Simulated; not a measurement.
# Si16N: nudged elastic band (part 1 of 2)

- system: Si16N (defect cell, 17 atoms in the cell)
- method: DFT PBEsol, scalar-relativistic, plane waves, PAW, PAW set soft_1, spin-polarised

The run did not end well. One setting was made poor on purpose. It belongs to a series of runs on one base structure; here: band between the two ends. Figures and captions count atoms from 1; the log counts them from 0 in places.

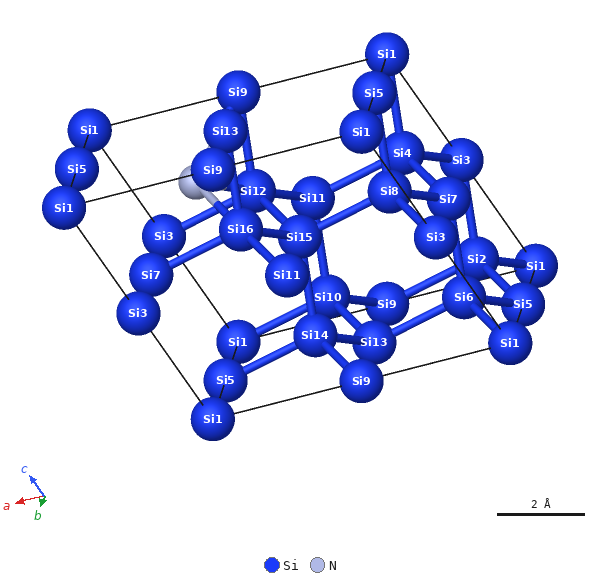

Fig. 1: The input geometry (ball-and-stick view of the cell of the calculation, seen at an oblique angle; atoms are numbered from 1 in the order of the input). An atom can appear more than once, as a periodic image.

Input
```yaml
crystal:
  lattice:
    - [0.0, 5.43, 5.43]
    - [5.43, 0.0, 5.43]
    - [5.43, 5.43, 0.0]
  atoms:
    - { symbol: Si, position: [0.0, 0.0, 0.0] }
    - { symbol: Si, position: [0.125, 0.125, 0.125] }
    - { symbol: Si, position: [0.0, 0.0, 0.5] }
    - { symbol: Si, position: [0.125, 0.125, 0.625] }
    - { symbol: Si, position: [0.0, 0.5, 0.0] }
    - { symbol: Si, position: [0.125, 0.625, 0.125] }
    - { symbol: Si, position: [0.0, 0.5, 0.5] }
    - { symbol: Si, position: [0.125, 0.625, 0.625] }
    - { symbol: Si, position: [0.5, 0.0, 0.0] }
    - { symbol: Si, position: [0.625, 0.125, 0.125] }
    - { symbol: Si, position: [0.5, 0.0, 0.5] }
    - { symbol: Si, position: [0.625, 0.125, 0.625] }
    - { symbol: Si, position: [0.5, 0.5, 0.0] }
    - { symbol: Si, position: [0.625, 0.625, 0.125] }
    - { symbol: Si, position: [0.5, 0.5, 0.5] }
    - { symbol: Si, position: [0.625, 0.625, 0.625] }
    - { symbol: "N", position: [0.7445308, 0.2472349, 0.7539189] }
magnetization:
  spin_polarized: true
basis:
  ecutwfc: 420.0
kpoints:
  mp_grid: { grid: [2, 2, 2] }
hamiltonian:
  xc: pbesol
  pseudopotentials: { kind: paw, paw: { folder: soft_1 } }
scf:
  occupations: { method: fermi_dirac, width: 0.05 }
  lower_state_search: "off"
  max_iter: 59
neb:
  images: 3
  f_tol: 0.05
  max_iterations: 50
  order_check: false
  final_atoms:
    - { symbol: Si, position: [0.0, 0.0, 0.0] }
    - { symbol: Si, position: [0.125, 0.125, 0.125] }
    - { symbol: Si, position: [0.0, 0.0, 0.5] }
    - { symbol: Si, position: [0.125, 0.125, 0.625] }
    - { symbol: Si, position: [0.0, 0.5, 0.0] }
    - { symbol: Si, position: [0.125, 0.625, 0.125] }
    - { symbol: Si, position: [0.0, 0.5, 0.5] }
    - { symbol: Si, position: [0.125, 0.625, 0.625] }
    - { symbol: Si, position: [0.5, 0.0, 0.0] }
    - { symbol: Si, position: [0.625, 0.125, 0.125] }
    - { symbol: Si, position: [0.5, 0.0, 0.5] }
    - { symbol: Si, position: [0.625, 0.125, 0.625] }
    - { symbol: Si, position: [0.5, 0.5, 0.0] }
    - { symbol: Si, position: [0.625, 0.625, 0.125] }
    - { symbol: Si, position: [0.5, 0.5, 0.5] }
    - { symbol: Si, position: [0.625, 0.625, 0.625] }
    - { symbol: "N", position: [0.8833641651, 0.3651710675, 0.3714588756] }
```

Machine: 2 threads of Arm Neoverse V2, 24 GiB of memory available, shared host.

Launched with:
```bash
dft run input.yaml --threads 2 --pin off --max-ram 5120MiB --backend cpu --events-out ev --progress --plain --runs-dir out
```

Output
```
Warning: neb: disabling space-group detection — the band's intermediate images generally break the endpoint symmetry, so no spatial operation reduces the k-mesh or symmetrises the density, except that a semilocal band can use its path's symmetry ahead of convergence; time reversal is kept, so that k and −k are solved as one point where they differ and the mesh holds both, and exact exchange and, on two spinor components, a DFT+U term hold to it where the run has them: on two components no moment then forms, and a state that bears one, which a typed moment (crystal.atoms[].spin; refused beside efield: under a hybrid functional) reaches, can lie lower, under hf by electronvolts; crystal.symmetry.detect: false (a key that needs symmetry detection or time reversal refuses this as the deck is read) with time_reversal: false beside it drops time reversal too
Warning: [file] the record states the generating functional pbe (its physics header spells it `PBE`), which answers neither for hamiltonian.xc's functional nor for the pbesol family's — results may be inconsistent (PPs are generated against a specific XC)
Warning: [file] the record states the generating functional pbe (its physics header spells it `PBE`), which answers neither for hamiltonian.xc's functional nor for the pbesol family's — results may be inconsistent (PPs are generated against a specific XC)
Engine: dft, aarch64-unknown-linux-gnu
Pseudopotentials: kind: paw
Pseudopotential: Si, paw, valence charge 4, recommended cutoff 420 eV (normal), [file]
Pseudopotential: N, paw, valence charge 5, recommended cutoff 420 eV (normal), [file]
Functional definition: PBEsol
  exchange = pbesol_x
  correlation = pbesol_c
parallel-image band execution: 2 concurrent image workers
NEB image 0
Crystal: 17 atoms, lattice volume = 320.206 Å³
Basis set: ecut = 420 eV, 6231 PW (Γ), exchange–correlation on 108×108×108 points (8 copies of the dense FFT grid, shifted against one another)
Bands: 52, of which v1, the nominal top of the filled ones, is band 35 counted from 1 (34 counted from 0)
Symmetry: 1 space group operations
k-points: 8
Non-local potential: Si, projectors of the file, l = 0: 2, l = 1: 2, l = 2: 1
Non-local potential: N, projectors of the file, l = 0: 2, l = 1: 2, l = 2: 1
PAW form: soft (Blöchl's): semilocal exchange-correlation on the pseudo side does not see the compensation charge
PAW frozen core: Si, regenerated for the run's functional, and the local potential with it (the file was generated under x = pbe(κ = 0.804, μ = 0.2195149727645171), c = pbe(β = 0.06672455060314922))
PAW frozen core: N, regenerated for the run's functional, and the local potential with it (the file was generated under x = pbe(κ = 0.804, μ = 0.2195149727645171), c = pbe(β = 0.06672455060314922))
PAW one-centre angular grid: Si, 110 points (default); XC on 64 Gauss nodes
PAW one-centre angular grid: N, 110 points (default); XC on 64 Gauss nodes
Initial density: superposition of atomic densities (chi_scale 0.1, normalization cell, long waves kept (reshape's long-wave potential 0.29 eV rms))
Initial wavefunctions: pseudopotential atomic-orbital guess
Functional: x = pbesol(κ = 0.804, μ = 0.12345679012345678), c = pbesol(β = 0.046)
SCF iter   1: F=—  HF=-10321.326421 eV  |F-HF|=—  |Δ(HF+E_count)|=         —  Δρ=3.51e-2 (↑3.51e-2 ↓3.51e-2)  dr2=2.85e1  dr2_m=0.00e0  M=0.000 μB ∫|m|=0.000 μB  β_m=0.30  ethr=3.10e-3  ⟨swp⟩=10.9  Hψ=2561  notcnv=0  defer=13
preconditioner: auto → Resta (q_TF=auto, 2.112 Å⁻¹)  ε∞=5.5  [insulator: Δε(μ)=0.232 eV  Ē_g=8.121 eV  σ=0.050 eV  W_gap=0.82  n_scr=58 (ndim 8)  ℏωp=17.2 eV  f_vac=0.000  D(μ)=1.51/eV (n_scr^D=0)  ε∞_Penn≈5.5]
spin=Collinear: Resta preconditioning applied to the charge; magnetization (m = ρ↑ − ρ↓) channel mixes plain (no charge-response kernel on spin).
SCF iter   2: F=—  HF=-10318.304215 eV  |F-HF|=—  |Δ(HF+E_count)|=    3.02e0  Δρ=1.93e-2 (↑1.93e-2 ↓1.93e-2)  dr2=4.60e0  dr2_m=0.00e0  M=0.000 μB ∫|m|=0.000 μB  β_m=0.31  ethr=3.10e-3  ⟨swp⟩=4.8  Hψ=1083  notcnv=0  defer=47
preconditioner: auto → Kerker (q_TF=auto, 2.112 Å⁻¹)  [metal: Δε(μ)=0.113 eV  Ē_g=8.139 eV  σ=0.050 eV  W_gap=0.47  n_scr=58 (ndim 8)  ℏωp=17.2 eV  f_vac=0.000  D(μ)=9.77/eV (n_scr^D=64)]
spin=Collinear: Kerker preconditioning applied to the charge; magnetization (m = ρ↑ − ρ↓) channel mixes plain (no charge-response kernel on spin).
SCF iter   3: F=—  HF=-10317.750460 eV  |F-HF|=—  |Δ(HF+E_count)|=   5.54e-1  Δρ=1.32e-2 (↑1.32e-2 ↓1.32e-2)  dr2=2.18e0  dr2_m=0.00e0  M=0.000 μB ∫|m|=0.000 μB  β_m=0.58  ethr=3.10e-3  ⟨swp⟩=2.0  Hψ=574  notcnv=0  defer=59
SCF iter   4: F=—  HF=-10317.254681 eV  |F-HF|=—  |Δ(HF+E_count)|=   4.96e-1  Δρ=5.61e-3 (↑5.61e-3 ↓5.61e-3)  dr2=4.20e-1  dr2_m=0.00e0  M=0.000 μB ∫|m|=0.000 μB  β_m=0.63  ethr=3.10e-3  ⟨swp⟩=1.0  Hψ=360  notcnv=0  defer=59
SCF iter   5: F=—  HF=-10317.158025 eV  |F-HF|=—  |Δ(HF+E_count)|=   9.67e-2  Δρ=1.13e-3 (↑1.13e-3 ↓1.13e-3)  dr2=2.48e-2  dr2_m=0.00e0  M=0.000 μB ∫|m|=0.000 μB  β_m=0.81  ethr=6.08e-4  ⟨swp⟩=3.0  Hψ=687  notcnv=0  defer=63
SCF iter   6: F=—  HF=-10317.158340 eV  |F-HF|=—  |Δ(HF+E_count)|=   3.16e-4  Δρ=2.82e-4 (↑2.82e-4 ↓2.82e-4)  dr2=1.11e-3  dr2_m=0.00e0  M=0.000 μB ∫|m|=0.000 μB  β_m=0.79  ethr=3.60e-5  ⟨swp⟩=2.0  Hψ=629  notcnv=0  defer=67
SCF iter   7: F=—  HF=-10317.158247 eV  |F-HF|=—  |Δ(HF+E_count)|=   9.37e-5  Δρ=4.19e-5 (↑4.19e-5 ↓4.19e-5)  dr2=2.53e-5  dr2_m=0.00e0  M=0.000 μB ∫|m|=0.000 μB  β_m=0.90  ethr=1.60e-6  ⟨swp⟩=2.2  Hψ=636  notcnv=0  defer=67
SCF iter   8: F=—  HF=-10317.158243 eV  |F-HF|=—  |Δ(HF+E_count)|=   3.49e-6  Δρ=5.03e-6 (↑5.03e-6 ↓5.03e-6)  dr2=6.48e-7  dr2_m=0.00e0  M=0.000 μB ∫|m|=0.000 μB  β_m=0.95  ethr=3.67e-8  ⟨swp⟩=2.9  Hψ=801  notcnv=0  defer=67
SCF iter   9: F=-10317.158243 eV  HF=-10317.158243 eV  |F-HF|=1.10e-9  |Δ(HF+E_count)|=   2.80e-7  Δρ=1.25e-6 (↑1.25e-6 ↓1.25e-6)  dr2=4.59e-8  dr2_m=0.00e0  M=0.000 μB ∫|m|=0.000 μB  ethr=1.45e-10  ⟨swp⟩=4.0  Hψ=1250  notcnv=0
SCF 1 converged in 9 iterations: F = -10317.158243 eV  dr2 = 4.59e-8
  greatest PAW one-centre occupation: 0.837 electrons in one spin orbital (limit 2), on the N atom at site 16 (counted from 0), in its partial waves of l = 0
NSCF: frozen V_eff on 8 k-points
NEB image 4
SCF iter   1: F=—  HF=-10321.322285 eV  |F-HF|=—  |Δ(HF+E_count)|=         —  Δρ=3.51e-2 (↑3.51e-2 ↓3.51e-2)  dr2=2.84e1  dr2_m=0.00e0  M=0.000 μB ∫|m|=0.000 μB  β_m=0.30  ethr=3.10e-3  ⟨swp⟩=11.1  Hψ=2551  notcnv=0  defer=14
preconditioner: auto → Resta (q_TF=auto, 2.112 Å⁻¹)  ε∞=5.5  [insulator: Δε(μ)=0.192 eV  Ē_g=8.121 eV  σ=0.050 eV  W_gap=0.74  n_scr=58 (ndim 8)  ℏωp=17.2 eV  f_vac=0.000  D(μ)=1.80/eV (n_scr^D=8)  ε∞_Penn≈5.5]
spin=Collinear: Resta preconditioning applied to the charge; magnetization (m = ρ↑ − ρ↓) channel mixes plain (no charge-response kernel on spin).
SCF iter   2: F=—  HF=-10318.311970 eV  |F-HF|=—  |Δ(HF+E_count)|=    3.01e0  Δρ=1.93e-2 (↑1.93e-2 ↓1.93e-2)  dr2=4.60e0  dr2_m=0.00e0  M=0.000 μB ∫|m|=0.000 μB  β_m=0.31  ethr=3.10e-3  ⟨swp⟩=4.8  Hψ=1091  notcnv=0  defer=47
preconditioner: auto → Kerker (q_TF=auto, 2.112 Å⁻¹)  [metal: Δε(μ)=0.095 eV  Ē_g=8.140 eV  σ=0.050 eV  W_gap=0.41  n_scr=58 (ndim 8)  ℏωp=17.2 eV  f_vac=0.000  D(μ)=10.06/eV (n_scr^D=64)]
spin=Collinear: Kerker preconditioning applied to the charge; magnetization (m = ρ↑ − ρ↓) channel mixes plain (no charge-response kernel on spin).
SCF iter   3: F=—  HF=-10317.758455 eV  |F-HF|=—  |Δ(HF+E_count)|=   5.54e-1  Δρ=1.32e-2 (↑1.32e-2 ↓1.32e-2)  dr2=2.18e0  dr2_m=0.00e0  M=0.000 μB ∫|m|=0.000 μB  β_m=0.58  ethr=3.10e-3  ⟨swp⟩=2.0  Hψ=563  notcnv=0  defer=59
SCF iter   4: F=—  HF=-10317.269398 eV  |F-HF|=—  |Δ(HF+E_count)|=   4.89e-1  Δρ=5.77e-3 (↑5.77e-3 ↓5.77e-3)  dr2=4.42e-1  dr2_m=0.00e0  M=0.000 μB ∫|m|=0.000 μB  β_m=0.63  ethr=3.10e-3  ⟨swp⟩=1.0  Hψ=360  notcnv=0  defer=59
SCF iter   5: F=—  HF=-10317.166803 eV  |F-HF|=—  |Δ(HF+E_count)|=   1.03e-1  Δρ=1.19e-3 (↑1.19e-3 ↓1.19e-3)  dr2=2.71e-2  dr2_m=0.00e0  M=0.000 μB ∫|m|=0.000 μB  β_m=0.81  ethr=6.40e-4  ⟨swp⟩=3.0  Hψ=689  notcnv=0  defer=63
SCF iter   6: F=—  HF=-10317.166496 eV  |F-HF|=—  |Δ(HF+E_count)|=   3.07e-4  Δρ=2.94e-4 (↑2.94e-4 ↓2.94e-4)  dr2=1.20e-3  dr2_m=0.00e0  M=0.000 μB ∫|m|=0.000 μB  β_m=0.79  ethr=3.92e-5  ⟨swp⟩=2.0  Hψ=629  notcnv=0  defer=67
SCF iter   7: F=—  HF=-10317.166397 eV  |F-HF|=—  |Δ(HF+E_count)|=   9.90e-5  Δρ=4.17e-5 (↑4.17e-5 ↓4.17e-5)  dr2=2.59e-5  dr2_m=0.00e0  M=0.000 μB ∫|m|=0.000 μB  β_m=0.90  ethr=1.74e-6  ⟨swp⟩=2.2  Hψ=636  notcnv=0  defer=67
SCF iter   8: F=—  HF=-10317.166392 eV  |F-HF|=—  |Δ(HF+E_count)|=   4.52e-6  Δρ=5.14e-6 (↑5.14e-6 ↓5.14e-6)  dr2=6.70e-7  dr2_m=0.00e0  M=0.000 μB ∫|m|=0.000 μB  β_m=0.95  ethr=3.75e-8  ⟨swp⟩=2.9  Hψ=788  notcnv=0  defer=67
SCF iter   9: F=-10317.166393 eV  HF=-10317.166393 eV  |F-HF|=2.67e-9  |Δ(HF+E_count)|=   2.82e-7  Δρ=1.31e-6 (↑1.31e-6 ↓1.31e-6)  dr2=4.97e-8  dr2_m=0.00e0  M=0.000 μB ∫|m|=0.000 μB  ethr=1.45e-10  ⟨swp⟩=4.0  Hψ=1252  notcnv=0
SCF 2 converged in 9 iterations: F = -10317.166393 eV  dr2 = 4.97e-8
NSCF: frozen V_eff on 8 k-points
[...]
WARN: NEB end point (image 0): max|allowed force component| = 5.938e-1 eV/Å (the criterion of neb.relax_end_points is 1.000e-2). That is over neb.f_tol: it is no minimum, so the barrier can be far off. Relax it first
WARN: NEB end point (image 4): max|allowed force component| = 6.361e-1 eV/Å (the criterion of neb.relax_end_points is 1.000e-2). That is over neb.f_tol: it is no minimum, so the barrier can be far off. Relax it first
NEB image 1
preconditioner: auto → Kerker (q_TF=auto, 2.112 Å⁻¹)  [metal: Δε(μ)=0.119 eV  Ē_g=8.146 eV  σ=0.050 eV  W_gap=0.45  n_scr=58 (ndim 8)  ℏωp=17.2 eV  f_vac=0.000  D(μ)=6.53/eV (n_scr^D=50)]
spin=Collinear: Kerker preconditioning applied to the charge; magnetization (m = ρ↑ − ρ↓) channel mixes plain (no charge-response kernel on spin).
  greatest PAW one-centre occupation: 0.833 electrons in one spin orbital (limit 2), on the N atom at site 16 (counted from 0), in its partial waves of l = 0
NEB image 2
preconditioner: auto → Resta (q_TF=auto, 2.112 Å⁻¹)  ε∞=5.4  [insulator: Δε(μ)=0.130 eV  Ē_g=8.193 eV  σ=0.050 eV  W_gap=0.51  n_scr=58 (ndim 8)  ℏωp=17.2 eV  f_vac=0.000  D(μ)=4.43/eV (n_scr^D=14)  ε∞_Penn≈5.4]
spin=Collinear: Resta preconditioning applied to the charge; magnetization (m = ρ↑ − ρ↓) channel mixes plain (no charge-response kernel on spin).
preconditioner: auto → Kerker (q_TF=auto, 2.112 Å⁻¹)  [metal: Δε(μ)=0.092 eV  Ē_g=8.240 eV  σ=0.050 eV  W_gap=0.40  n_scr=58 (ndim 8)  ℏωp=17.2 eV  f_vac=0.000  D(μ)=4.69/eV (n_scr^D=14)]
spin=Collinear: Kerker preconditioning applied to the charge; magnetization (m = ρ↑ − ρ↓) channel mixes plain (no charge-response kernel on spin).
  greatest PAW one-centre occupation: 0.832 electrons in one spin orbital (limit 2), on the N atom at site 16 (counted from 0), in its partial waves of l = 0
NEB image 3
preconditioner: auto → Kerker (q_TF=auto, 2.112 Å⁻¹)  [metal: Δε(μ)=0.105 eV  Ē_g=8.147 eV  σ=0.050 eV  W_gap=0.41  n_scr=58 (ndim 8)  ℏωp=17.2 eV  f_vac=0.000  D(μ)=6.58/eV (n_scr^D=50)]
spin=Collinear: Kerker preconditioning applied to the charge; magnetization (m = ρ↑ − ρ↓) channel mixes plain (no charge-response kernel on spin).
NEB iter   1: max|band force component| = 7.900e-1 eV/Å  barrier→ = 0.0000 eV  barrier← = 0.0081 eV  Δτ_max = 0.0406 Å  (45 SCF iters)
  M     (μB):  +0.0000  +0.0000  +0.0000  +0.0000  +0.0000
  M_abs (μB):   0.0000   0.0000   0.0000   0.0000   0.0000
NEB image 1
Initial density: handed on by an earlier stage of this run
Initial wavefunctions: those handed on with the density
preconditioner: auto → Kerker (q_TF=auto, 2.112 Å⁻¹)  [metal: Δε(μ)=0.105 eV  Ē_g=8.096 eV  σ=0.050 eV  W_gap=0.43  n_scr=58 (ndim 8)  ℏωp=17.2 eV  f_vac=0.000  D(μ)=4.72/eV (n_scr^D=14)]
spin=Collinear: Kerker preconditioning applied to the charge; magnetization (m = ρ↑ − ρ↓) channel mixes plain (no charge-response kernel on spin).
  greatest PAW one-centre occupation: 0.831 electrons in one spin orbital (limit 2), on the N atom at site 16 (counted from 0), in its partial waves of l = 0
NEB image 2
preconditioner: auto → Resta (q_TF=auto, 2.112 Å⁻¹)  ε∞=5.5  [insulator: Δε(μ)=0.202 eV  Ē_g=8.158 eV  σ=0.050 eV  W_gap=0.55  n_scr=58 (ndim 8)  ℏωp=17.2 eV  f_vac=0.000  D(μ)=3.60/eV (n_scr^D=14)  ε∞_Penn≈5.5]
spin=Collinear: Resta preconditioning applied to the charge; magnetization (m = ρ↑ − ρ↓) channel mixes plain (no charge-response kernel on spin).
NEB image 3
preconditioner: auto → Kerker (q_TF=auto, 2.112 Å⁻¹)  [metal: Δε(μ)=0.108 eV  Ē_g=8.097 eV  σ=0.050 eV  W_gap=0.44  n_scr=58 (ndim 8)  ℏωp=17.2 eV  f_vac=0.000  D(μ)=4.72/eV (n_scr^D=14)]
spin=Collinear: Kerker preconditioning applied to the charge; magnetization (m = ρ↑ − ρ↓) channel mixes plain (no charge-response kernel on spin).
NEB iter   2: max|band force component| = 5.130e-1 eV/Å  barrier→ = 0.0000 eV  barrier← = 0.0081 eV  Δτ_max = 0.1136 Å  (21 SCF iters)
[... from here on the SCF iterations and repeated set-up lines of each step are left out, up to the last step ...]
NEB image 1
NEB image 2
NEB image 3
NEB iter   3: max|band force component| = 5.346e-1 eV/Å  barrier→ = 0.0000 eV  barrier← = 0.0081 eV  Δτ_max = 0.0569 Å  (23 SCF iters)
NEB image 1
NEB image 2
NEB image 3
NEB iter   4: max|band force component| = 7.481e-1 eV/Å  barrier→ = 0.0000 eV  barrier← = 0.0081 eV  Δτ_max = 0.0570 Å  (22 SCF iters)
NEB image 1
NEB image 2
NEB image 3
NEB iter   5: max|band force component| = 9.530e-1 eV/Å  barrier→ = 0.0000 eV  barrier← = 0.0081 eV  Δτ_max = 0.1153 Å  (21 SCF iters)
NEB image 1
NEB image 2
NEB image 3
NEB iter   6: max|band force component| = 9.470e-1 eV/Å  barrier→ = 0.0000 eV  barrier← = 0.0081 eV  Δτ_max = 0.1188 Å  (23 SCF iters)
NEB image 1
NEB image 2
NEB image 3
NEB iter   7: max|band force component| = 1.524e0 eV/Å  barrier→ = 0.0000 eV  barrier← = 0.0081 eV  Δτ_max = 0.0574 Å  (24 SCF iters)
NEB image 1
NEB image 2
NEB image 3
NEB iter   8: max|band force component| = 1.251e0 eV/Å  barrier→ = 0.0000 eV  barrier← = 0.0081 eV  Δτ_max = 0.1154 Å  (22 SCF iters)
NEB image 1
NEB image 2
NEB image 3
NEB iter   9: max|band force component| = 9.250e-1 eV/Å  barrier→ = 0.0000 eV  barrier← = 0.0081 eV  Δτ_max = 0.2000 Å  (23 SCF iters)
NEB image 1
NEB image 2
NEB image 3
NEB iter  10: max|band force component| = 1.907e0 eV/Å  barrier→ = 0.0000 eV  barrier← = 0.0081 eV  Δτ_max = 0.1014 Å  (23 SCF iters)
NEB image 1
NEB image 2
NEB image 3
NEB iter  11: max|band force component| = 1.377e0 eV/Å  barrier→ = 0.0000 eV  barrier← = 0.0081 eV  Δτ_max = 0.2000 Å  (23 SCF iters)
NEB image 1
NEB image 2
NEB image 3
NEB iter  12: max|band force component| = 1.037e0 eV/Å  barrier→ = 0.0000 eV  barrier← = 0.0081 eV  Δτ_max = 0.1961 Å  (24 SCF iters)
NEB image 1
NEB image 2
NEB image 3
```

Timing: the PBEsol path search behind this (17 atoms in its input) lasted 11 min of wall time on 2 threads of Arm Neoverse V2. The machine was shared with other jobs. The program was a development build.
